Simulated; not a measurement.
# LaS (Fm-3m): melt, quench and glass, part 2 of 4

Aim: pack the atoms of LaS (Fm-3m) at random at 1.22 times the crystal's volume, melt them at 2200 K, quench, and relax to a glass.

DFT PBE, scalar-relativistic, plane waves, PAW. Earlier steps stand in the parts before.

### Step 7. Frames from the trajectory

Positions (Å) and forces (eV/Å):

```xyz
24
Lattice="9.066 0.000 0.000 0.000 9.066 0.000 0.000 0.000 9.066" Properties=species:S:1:pos:R:3:forces:R:3 pbc="T T T" time_fs=180.0 T=1620 dE=3.1401
La    8.218    6.468    6.789   -0.042    0.054   -0.388
La    1.407    4.633    6.020    0.903   -0.145    0.637
La    0.393    2.901    1.054    0.352   -0.474    0.176
La    0.989    6.611    2.994    0.079    0.121   -0.060
La    3.788    9.143   -0.043   -0.915    1.012    0.186
La    7.348    0.979    7.425    0.489   -0.446    0.828
La    6.502    2.340    4.214    2.075   -2.925    2.477
La    7.212    7.945    1.214    0.038   -0.049    0.778
La    2.246    1.148    4.793   -0.402   -0.372   -0.112
La    3.860    5.243    8.451   -0.042    1.296   -0.710
La    5.630    4.130    2.359   -0.204    3.309   -2.364
La    4.835    7.014    4.726   -0.199    0.745    0.454
S     1.344    9.367    1.938    0.206   -0.173   -0.494
S     7.791    3.503    6.885   -0.112    1.016   -0.175
S     0.540    3.584    3.745   -0.037   -0.408   -1.208
S     4.858    0.973    6.535   -0.494   -0.067   -0.872
S     2.363    7.560    6.400    0.177   -0.614   -0.139
S     0.692    5.413    9.026    0.608    0.713    0.300
S     4.062    3.458    4.442   -1.013    0.888    0.728
S     7.337    5.942    3.773   -0.233    0.806    0.225
S     8.561    0.116    5.056   -0.309   -0.484    0.072
S     4.297    7.096    1.785    0.246   -0.991   -0.112
S     3.827    3.102    0.724   -1.718   -1.551   -0.259
S     6.761    1.819    1.315    0.548   -1.261    0.033
24
Lattice="9.066 0.000 0.000 0.000 9.066 0.000 0.000 0.000 9.066" Properties=species:S:1:pos:R:3:forces:R:3 pbc="T T T" time_fs=360.0 T=2122 dE=4.4112
La    8.224    6.515    6.615    0.645   -0.353    0.322
La    1.843    4.785    5.692    0.622   -0.536    0.333
La    0.884    2.810    0.898   -0.148   -0.342    0.113
La    0.973    6.466    2.800    0.085    0.334    0.962
La    4.025    8.989   -0.274   -0.744    1.517   -0.179
La    7.618    0.860    7.377    0.499    0.462   -1.271
La    6.399    2.291    4.417    0.052    1.119    0.738
La    7.261    7.940    1.286    0.796   -0.943    0.893
La    1.790    1.005    4.887   -1.206    1.429   -1.819
La    3.830    5.547    8.266   -1.079   -1.112   -0.970
La    5.562    3.939    1.631   -0.649    0.519    0.150
La    4.932    7.354    5.091    0.189   -0.066   -0.997
S     0.954    8.906    0.579    0.148    0.296   -0.046
S     8.463    3.523    6.919    0.118   -0.532   -0.118
S     0.558    3.665    3.535   -0.250   -0.904   -0.448
S     4.136    1.017    5.918    2.916   -0.397    1.496
S     2.174    7.683    5.948   -0.494   -2.353    0.560
S     0.387    5.506    9.536   -0.680    0.164   -1.401
S     3.784    3.477    4.008    0.698    0.448   -0.415
S     7.217    5.734    4.004   -0.352    0.523   -0.484
S     7.983    0.030    4.688    0.121   -0.984   -0.277
S     4.750    6.812    1.343   -0.339   -0.198    0.831
S     3.402    2.584   -0.049    0.165    1.196    0.037
S     6.808    1.521    0.667   -1.110    0.713    1.991
24
Lattice="9.066 0.000 0.000 0.000 9.066 0.000 0.000 0.000 9.066" Properties=species:S:1:pos:R:3:forces:R:3 pbc="T T T" time_fs=540.0 T=2104 dE=6.1953
La    8.710    6.145    6.555   -1.249   -0.530    0.467
La    2.057    4.677    5.583   -1.134   -0.693   -0.290
La    1.075    2.656    0.760   -0.454   -0.598   -1.511
La    0.833    6.438    2.851    0.271    0.239   -0.118
La    3.815    8.632   -0.410   -0.822    2.413    0.449
La    7.441    0.219    7.399   -0.339    1.477    0.187
La    6.239    2.296    4.629    2.365    0.300   -0.672
La    7.200    7.541    1.163    0.463    0.000    0.452
La    1.635    1.194    4.717    0.696   -2.260   -0.378
La    3.853    5.613    7.530    0.476    0.082    0.724
La    5.484    4.103    1.739   -0.793   -1.474   -1.540
La    5.138    7.036    4.508   -0.460    0.267   -0.322
S     1.634    8.929    1.893    0.345    0.629   -0.141
S     7.582    2.945    7.521    0.782    0.690   -0.466
S     0.580    3.060    3.277   -0.218    1.938    1.352
S     4.931    1.451    6.593   -1.529   -2.243    0.637
S     1.977    7.588    5.984    1.289   -0.003   -0.008
S     1.087    5.421    9.034   -0.303    0.135    0.167
S     4.258    4.173    4.346    0.227   -0.312   -0.475
S     7.046    5.276    3.383    2.368    1.234    1.246
S     8.027   -0.401    4.686   -0.201   -0.499   -0.014
S     4.608    6.779    1.461   -0.379   -0.418   -0.061
S     3.757    3.228   -0.248   -0.868   -0.830    0.360
S     7.240    1.149    1.343   -0.536    0.455   -0.042
24
Lattice="9.066 0.000 0.000 0.000 9.066 0.000 0.000 0.000 9.066" Properties=species:S:1:pos:R:3:forces:R:3 pbc="T T T" time_fs=720.0 T=1991 dE=4.4661
La    8.581    6.223    6.485    0.138   -0.865   -0.955
La    2.192    4.625    5.465   -2.376   -0.997   -0.145
La    1.041    2.174    0.613   -0.748    0.699    0.774
La    1.343    6.661    2.648    0.416   -1.072   -0.013
La    3.796    9.261   -0.243    0.737   -0.939    0.613
La    7.332    0.288    7.466    0.993   -0.106    0.757
La    6.624    2.460    4.665    2.899   -0.506   -1.428
La    7.483    7.737    1.450   -0.787   -0.450   -0.344
La    1.735    0.725    4.795   -0.105    0.879    0.632
La    3.935    5.523    8.060   -1.035    0.830   -1.019
La    5.570    3.903    1.165    2.213   -2.252    0.955
La    5.094    6.707    4.355    0.540    0.414   -0.135
S     2.425    9.117    2.373    0.436    0.543   -1.650
S     8.119    2.948    7.687    0.057    0.554   -0.283
S     0.418    2.874    3.427    1.002    0.250    0.590
S     5.253    0.552    6.003   -1.995   -0.517   -0.082
S     2.660    7.251    5.757   -0.334    0.318   -0.034
S     0.787    6.597    8.710    0.222    0.305    2.152
S     4.444    3.788    4.743    0.243    0.645   -0.316
S     7.397    5.320    2.832    0.462    0.246    1.216
S     8.284   -0.392    4.533   -0.026   -0.910    0.230
S     4.565    6.230    1.647   -1.441    2.099   -0.476
S     3.618    2.821   -0.518   -0.881    0.333   -0.409
S     6.635    1.206    1.758   -0.631    0.499   -0.629
```

### Step 8. The quench, with velocities drawn anew

Input file input.yaml:

```yaml
crystal:
  lattice:
    - [9.0659810073, 0.0, 0.0]
    - [0.0, 9.0659810073, 0.0]
    - [0.0, 0.0, 9.0659810073]
  atoms:
    - { symbol: La, position: [0.9465012805, 0.686449997, 0.7152915418] }
    - { symbol: La, position: [0.2417881757, 0.5101174917, 0.6028317107] }
    - { symbol: La, position: [0.1148035926, 0.2398493537, 0.0675677082] }
    - { symbol: La, position: [0.148165201, 0.7347751708, 0.2920299896] }
    - { symbol: La, position: [0.4186635422, 0.0214568308, 0.9731706343] }
    - { symbol: La, position: [0.8087598416, 0.0317138341, 0.8235345598] }
    - { symbol: La, position: [0.7306796576, 0.2712898083, 0.5145176801] }
    - { symbol: La, position: [0.8253928568, 0.8534154757, 0.1599844355] }
    - { symbol: La, position: [0.1913776641, 0.0799633487, 0.5289022591] }
    - { symbol: La, position: [0.4340173242, 0.6092541836, 0.8890884656] }
    - { symbol: La, position: [0.6144109366, 0.4304867284, 0.1284711548] }
    - { symbol: La, position: [0.5618309096, 0.7397610102, 0.4803784491] }
    - { symbol: S, position: [0.2674355634, 0.005625692, 0.2617722174] }
    - { symbol: S, position: [0.8955714201, 0.3251602808, 0.8478891394] }
    - { symbol: S, position: [0.0461614735, 0.3170246193, 0.3780064203] }
    - { symbol: S, position: [0.5794432132, 0.0608728685, 0.6621207491] }
    - { symbol: S, position: [0.2933548695, 0.7998080361, 0.635020622] }
    - { symbol: S, position: [0.0867790137, 0.7276422195, 0.9606801908] }
    - { symbol: S, position: [0.4902348213, 0.4177971389, 0.5231608933] }
    - { symbol: S, position: [0.8159312423, 0.5868304675, 0.3124260618] }
    - { symbol: S, position: [0.9137151413, 0.9567241503, 0.4999833126] }
    - { symbol: S, position: [0.5035317529, 0.6871463054, 0.1816303888] }
    - { symbol: S, position: [0.399092086, 0.3111811096, 0.9428110215] }
    - { symbol: S, position: [0.7318459082, 0.1330445348, 0.1939312497] }
basis:
  ecutwfc: 420
kpoints:
  mp_grid: { grid: [1, 1, 1] }
hamiltonian:
  xc: pbe
scf:
  occupations: { method: gaussian, width: 0.1 }
  convergence: { dr2_threshold: 1.0e-06 }
output:
  forces: true
  stress: true
  eigenvalues: true
md:
  timestep: 3.0
  n_steps: 240
  ensemble: nvt_langevin
  friction: 0.04
  temperature: 2200
  initial_velocities: maxwell_boltzmann
  seed: 820123
  temperature_schedule: [{ n_steps: 240, end_temperature: 300 }]
```

The run is started by

```bash
> dft run input.yaml --threads 8 --pin off --max-ram 14336MiB --backend cpu --events-out ev --progress --plain --runs-dir out
```

Log (excerpt; [...] marks lines left out):

```text
Warning: md: disabling space-group detection — thermal motion breaks the input geometry's symmetry, so no spatial operation reduces the k-mesh or symmetrises the density; time reversal is kept, so that k and −k are solved as one point where they differ and the mesh holds both, and exact [...]
Warning: scf.convergence.dr2_threshold = 1e-6 eV is looser than this run's default, which is 1e-7 eV or tighter. The error in the forces grows as the threshold's square root, so leave the key out unless less accurate forces are enough
Warning: output.stress: scf.convergence.dr2_threshold = 1e-6 eV is looser than the 2.4e-9 eV advised for a printed stress (1e-10 eV for each atom of the cell: 24). What an SCF threshold leaves in a stress goes as its square root, and in the free energy as the threshold itself, and one [...]
Warning: RAYON_NUM_THREADS=8 ignored (pool sized by the plan → 8); use --threads N
[...]
md step     0: t =     0.00 fs  T =  2108.3 K (target 2200.0 K)  F+E_penalty+E_count = -85858.56724698 eV  E_kin = 6.540556 eV  P_inst = 1.2562 GPa  (12 SCF iters)
[...]
md step     9: t =    27.00 fs  T =  1867.2 K (target 2132.7 K)  F+E_penalty+E_count = -85858.56684503 eV  E_kin = 5.792461 eV  P_inst = -0.0062 GPa  (8 SCF iters)
[...]
md step    18: t =    54.00 fs  T =  2003.1 K (target 2061.5 K)  F+E_penalty+E_count = -85860.58859223 eV  E_kin = 6.214050 eV  P_inst = -1.4853 GPa  (8 SCF iters)
[...]
md step    27: t =    81.00 fs  T =  1759.9 K (target 1990.2 K)  F+E_penalty+E_count = -85859.83047655 eV  E_kin = 5.459565 eV  P_inst = -0.2376 GPa  (7 SCF iters)
[...]
md step    34: t =   102.00 fs  T =  1401.5 K (target 1934.8 K)  F+E_penalty+E_count = -85859.63628459 eV  E_kin = 4.347931 eV  P_inst = -0.1801 GPa  (7 SCF iters)
md step    35: t =   105.00 fs  T =  1372.8 K (target 1926.9 K)  F+E_penalty+E_count = -85859.74174587 eV  E_kin = 4.258893 eV  P_inst = -0.3094 GPa  (7 SCF iters)
```

### Step 9. The output, continued: quench, thermostat set-point from 2200 to 300 K

The log, continued (excerpt; [...] marks lines left out):

```text
md step    36: t =   108.00 fs  T =  1528.2 K (target 1919.0 K)  F+E_penalty+E_count = -85859.79728615 eV  E_kin = 4.740693 eV  P_inst = -0.2955 GPa  (7 SCF iters)
[...]
md step    66: t =   198.00 fs  T =  1712.1 K (target 1681.5 K)  F+E_penalty+E_count = -85859.15565358 eV  E_kin = 5.311443 eV  P_inst = 0.4792 GPa  (7 SCF iters)
[...]
md step   126: t =   378.00 fs  T =  1576.6 K (target 1206.5 K)  F+E_penalty+E_count = -85859.62868809 eV  E_kin = 4.891012 eV  P_inst = 0.4166 GPa  (6 SCF iters)
[...]
md step   154: t =   462.00 fs  T =  1012.9 K (target 984.8 K)  F+E_penalty+E_count = -85860.11464368 eV  E_kin = 3.142399 eV  P_inst = -1.2661 GPa  (7 SCF iters)
md step   155: t =   465.00 fs  T =   896.7 K (target 976.9 K)  F+E_penalty+E_count = -85860.12971839 eV  E_kin = 2.781636 eV  P_inst = -1.3438 GPa  (7 SCF iters)
```

### Step 10. The log goes on: quench, thermostat set-point from 2200 to 300 K

Output, continued (excerpt; [...] marks lines left out):

```text
md step   156: t =   468.00 fs  T =   773.6 K (target 969.0 K)  F+E_penalty+E_count = -85860.14204847 eV  E_kin = 2.399785 eV  P_inst = -1.4291 GPa  (7 SCF iters)
[...]
md step   177: t =   531.00 fs  T =  1077.1 K (target 802.7 K)  F+E_penalty+E_count = -85860.70788635 eV  E_kin = 3.341480 eV  P_inst = -0.8542 GPa  (6 SCF iters)
[...]
  atom   7  La    -0.59128878     0.09851797     0.03555470
  atom   8  La     0.37279330     0.52357900    -0.19793767
[...]
--- Stress (GPa, compression-positive) ---
       -2.980299      -0.697590      -0.240782
       -0.697590      -1.649903       0.375704
       -0.240782       0.375704      -3.992305
  P = ⅓ Tr σ = -2.8742 GPa (-28.742 kbar)
--- Band table (eV) ---
[...]
--- MD trajectory: 240 steps, t = 0.0 → 720.0 fs ---
  final state: T = 452.2 K   F+E_penalty+E_count = -85862.33586873 eV   E_kin = 1.402776 eV
```

It took 7.6 min on 8 threads of Arm Neoverse V1, shared host; peak memory 0.84 GiB.

### Step 11. The trajectory

The trajectory, every 13 steps (energies from step 0); msd is the mean square displacement from the start, the centre of mass held:

| time (fs) | T (K) | potential energy change (meV/atom) | pressure (GPa) | msd S (Å²) | msd La (Å²) |
| --- | --- | --- | --- | --- | --- |
| 0.0 | 2108 | 0.0 | 1.3 | 0.000 | 0.000 |
| 39.0 | 2314 | -59.1 | -0.9 | 0.139 | 0.042 |
| 78.0 | 1865 | -62.5 | -0.4 | 0.398 | 0.074 |
| 117.0 | 1491 | -52.4 | -0.3 | 0.527 | 0.111 |
| 156.0 | 1965 | -72.4 | -0.1 | 0.536 | 0.170 |
| 195.0 | 1763 | -29.7 | 0.4 | 0.584 | 0.267 |
| 234.0 | 1563 | -54.7 | -0.5 | 0.612 | 0.275 |
| 273.0 | 1791 | -23.2 | 0.4 | 0.673 | 0.284 |
| 312.0 | 1461 | -28.3 | -0.2 | 0.706 | 0.272 |
| 351.0 | 1576 | -60.9 | -0.4 | 0.677 | 0.284 |
| 390.0 | 1432 | -42.4 | 0.6 | 0.649 | 0.325 |
| 429.0 | 1310 | -54.1 | -0.5 | 0.555 | 0.368 |
| 468.0 | 774 | -65.6 | -1.4 | 0.513 | 0.328 |
| 507.0 | 883 | -61.9 | -1.0 | 0.526 | 0.316 |
| 546.0 | 675 | -86.3 | -0.8 | 0.372 | 0.308 |
| 585.0 | 543 | -117.0 | -1.2 | 0.365 | 0.295 |
| 624.0 | 437 | -119.2 | -1.0 | 0.425 | 0.281 |
| 663.0 | 510 | -136.2 | -1.6 | 0.442 | 0.272 |
| 702.0 | 342 | -136.1 | -2.4 | 0.476 | 0.286 |
| 720.0 | 452 | -157.0 | -2.7 | 0.462 | 0.281 |

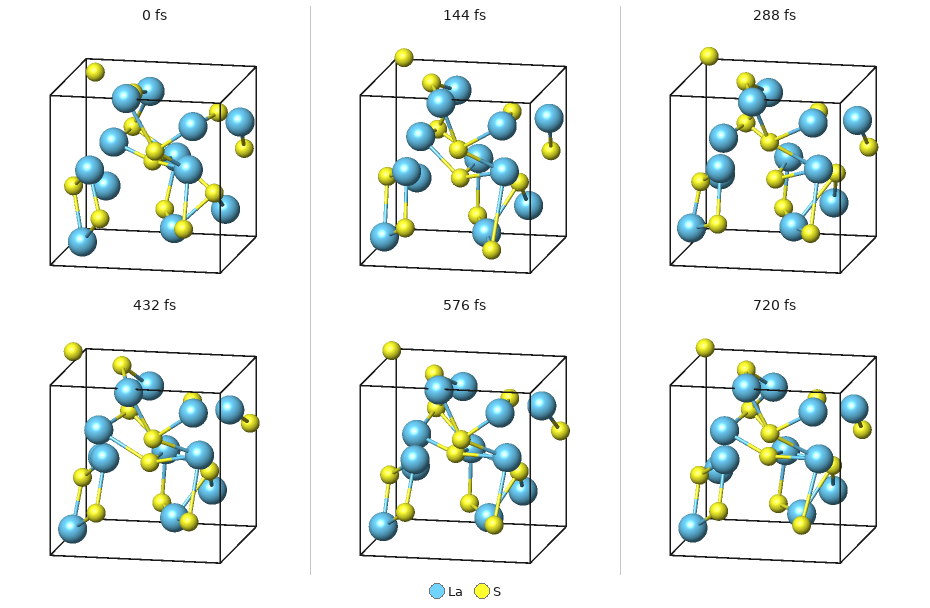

The system at six times, viewed slightly off an axis. Each atom of the cell is drawn once. Atoms are followed across the cell's faces. Sticks are the contacts of the first frame, kept unless stretched by 40 %.

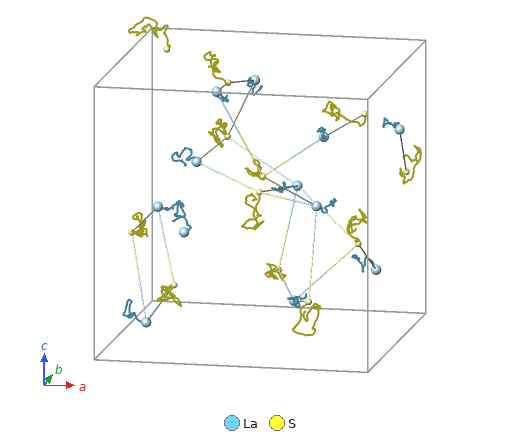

The track of every atom over the whole run, drawn from its starting place (pale balls).

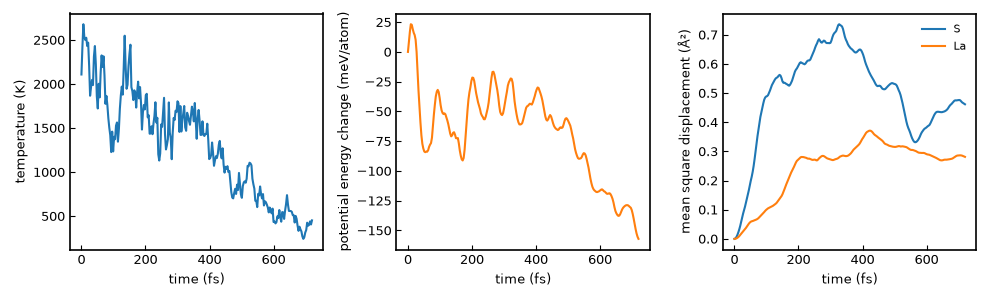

Time series of the run, each on its own scale.

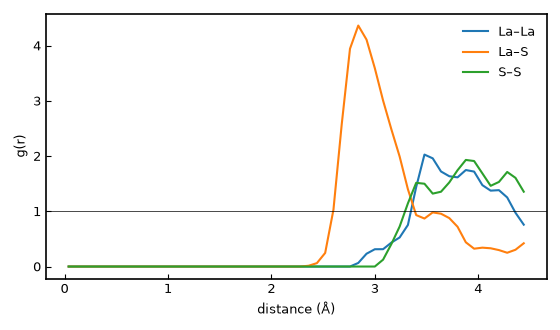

Pair distribution functions over the second half of the run, in bins of 0.08 Å, lightly smoothed, out to 4.5 Å.

First peaks of g(r) (not always the tallest), and, where a minimum follows, the mean number of second-named atoms round a first-named one up to the next minimum:

| pair | peak (Å) | height | minimum (Å) | neighbours |
| --- | --- | --- | --- | --- |
| La–La | 3.48 | 2.0 | - | - |
| La–S | 2.84 | 4.4 | - | - |
| S–S | 3.88 | 1.9 | - | - |

### Step 12. Positions and forces

Extended XYZ, with forces in eV/Å:

```xyz
24
Lattice="9.066 0.000 0.000 0.000 9.066 0.000 0.000 0.000 9.066" Properties=species:S:1:pos:R:3:forces:R:3 pbc="T T T" time_fs=180.0 T=1837 dE=-1.7091
La    8.455    6.088    6.667   -0.318   -0.340    0.151
La    2.000    4.612    5.856    0.255   -2.197   -0.252
La    0.464    2.261    0.971    0.949   -0.139    0.392
La    1.228    6.725    3.155   -0.758    0.175   -0.947
La    4.155    0.292    8.500   -0.459   -0.086    0.496
La    7.384   -0.023    7.506   -0.070    0.633   -1.010
La    6.933    2.507    4.649   -0.035   -0.160   -0.085
La    7.145    7.278    1.581   -0.580    1.553    0.694
La    2.157    0.970    4.736    0.101   -0.421   -0.787
La    3.807    5.315    8.163   -1.031    1.068   -0.698
La    5.795    3.696    1.015   -0.137    0.613    1.142
La    4.658    5.869    4.445    1.076    1.522   -0.007
S     2.172    0.203    1.916   -0.108    0.107    0.495
S     7.069    3.566    7.301   -0.024    0.569    0.552
S     0.433    3.089    3.824    1.304    0.217   -0.578
S     4.945    1.126    5.930   -0.549   -1.326    0.926
S     2.086    7.239    5.829    1.037    1.230    0.060
S     0.311    6.654    9.369    0.352   -0.281   -0.770
S     4.177    3.391    3.884   -0.221   -0.480   -0.490
S     7.363    5.333    3.477   -0.379   -0.250    0.185
S     8.205    8.791    4.289    0.364   -0.449    0.422
S     4.442    6.506    1.532   -0.458   -0.132    0.002
S     3.184    2.867    9.056   -0.011    0.287   -0.001
S     6.836    1.276    0.835   -0.301   -1.716    0.108
24
Lattice="9.066 0.000 0.000 0.000 9.066 0.000 0.000 0.000 9.066" Properties=species:S:1:pos:R:3:forces:R:3 pbc="T T T" time_fs=360.0 T=1379 dE=-1.3662
La    8.363    5.884    6.739    0.623    1.736   -0.282
La    1.639    4.237    5.802    0.923   -0.610   -0.266
La    0.228    2.417    0.783    1.019   -0.044    0.152
La    1.101    6.768    3.353   -0.045    0.042   -1.224
La    3.975    0.308    8.511   -1.161   -0.283    1.363
La    7.250    0.309    7.660    0.903    0.072    0.705
La    7.161    2.449    4.741   -0.626   -0.018   -0.183
La    6.864    7.430    1.870   -0.242    1.534   -0.101
La    2.380    0.626    4.981    0.234    0.802   -1.469
La    3.927    5.384    8.069   -0.703    0.103   -0.654
La    5.456    3.534    1.302    0.272    0.489    0.308
La    4.779    6.122    4.434   -0.458   -0.705    0.421
S     2.489    0.175    1.910   -0.755   -0.283    0.867
S     7.012    3.856    7.629   -1.089   -1.881    0.655
S     0.518    2.686    3.501    1.120    0.741    0.647
S     5.126    0.885    6.184   -0.591    0.028   -1.136
S     2.609    7.050    6.043   -0.440   -0.286   -0.050
S    -0.169    6.679    9.505    0.859   -0.181   -0.734
S     4.433    3.199    3.704   -0.281    0.422    1.112
S     7.351    5.477    3.603    0.510   -1.156    0.840
S     8.737    8.553    4.955   -0.688    0.248    0.288
S     4.294    6.448    1.520    0.230   -0.379    0.079
S     2.796    3.106    9.244    1.170    0.308   -0.806
S     6.986    1.213    1.641   -0.786   -0.702   -0.530
24
Lattice="9.066 0.000 0.000 0.000 9.066 0.000 0.000 0.000 9.066" Properties=species:S:1:pos:R:3:forces:R:3 pbc="T T T" time_fs=540.0 T=813 dE=-2.1440
La    8.134    5.956    6.895    0.524    0.433   -0.840
La    1.826    4.541    5.402   -0.421   -0.129    1.726
La    0.651    2.193    0.898   -0.387   -0.369    0.462
La    1.378    6.659    3.199   -1.184    0.913   -1.244
La    3.843    0.430    8.697   -0.421   -0.218    0.267
La    7.118    0.351    7.622    1.432   -0.162    1.518
La    7.221    2.411    4.848   -0.169   -0.130   -0.896
La    6.796    7.334    1.958    1.081    1.372   -0.395
La    2.461    1.024    4.765    0.211   -1.094   -0.218
La    4.065    5.484    7.737   -0.090   -0.722   -0.001
La    5.844    3.767    1.270   -1.159    0.109    0.131
La    4.551    6.079    4.319    0.684    0.745    0.916
S     2.218    0.091    2.090    0.261    0.120   -0.170
S     6.911    3.615    7.825   -0.148   -0.574   -0.697
S     0.736    2.876    3.549   -0.310    0.182   -0.177
S     5.147    0.554    6.050   -1.046    0.077   -0.492
S     2.438    7.316    6.179    0.337   -0.038   -0.349
S     0.072    6.634    9.258   -0.350    0.176    0.781
S     4.112    3.331    4.632    0.913    0.026   -0.170
S     7.326    4.977    3.314   -0.292    0.457    0.976
S     8.643    8.524    4.958   -0.708    0.071   -0.044
S     4.168    6.385    1.512    0.227   -0.090   -0.440
S     2.972    3.191    9.138    1.072    0.138   -0.367
S     6.838    1.292    1.583   -0.059   -1.291   -0.278
24
Lattice="9.066 0.000 0.000 0.000 9.066 0.000 0.000 0.000 9.066" Properties=species:S:1:pos:R:3:forces:R:3 pbc="T T T" time_fs=720.0 T=452 dE=-3.7686
La    8.304    5.988    6.692   -0.200    0.022   -0.058
La    1.740    4.432    5.559    0.487    0.223    0.038
La    0.537    2.162    0.805    0.337    0.186    0.456
La    0.953    6.711    2.966    0.068    0.226    0.215
La    3.780    0.342    8.818   -0.163   -0.299    0.498
La    7.340    0.258    7.715   -0.056    0.029    0.214
La    7.227    2.284    4.777   -0.591    0.099    0.036
La    6.867    7.537    1.939    0.373    0.524   -0.198
La    2.487    1.025    4.783    0.306   -0.513    0.007
La    4.149    5.315    7.803    0.313   -0.334   -0.363
La    5.979    3.836    1.440   -0.878    0.139   -0.097
La    4.625    6.184    4.247   -0.418   -0.035    0.873
S     2.318    0.235    2.191   -0.304   -0.256    0.007
S     6.828    3.662    7.674    0.369    0.016    0.247
S     0.699    3.020    3.443   -0.221   -0.136    0.078
S     4.970    0.631    6.379    0.329    0.143   -0.508
S     2.508    7.279    6.116   -0.203   -0.309   -0.327
S     0.144    7.079    9.335   -0.654    0.083   -0.143
S     4.327    3.311    4.556   -0.218    0.815   -0.278
S     7.316    5.276    3.778   -0.087    0.094   -0.706
S     8.204    8.555    5.023    0.281    0.003   -0.433
S     4.155    6.546    1.323    0.793   -0.209    0.283
S     3.173    3.135    9.145   -0.062   -0.288    0.182
S     6.539    1.171    1.439    0.398   -0.221   -0.022
```

(Part 2 of 4 ends here.)
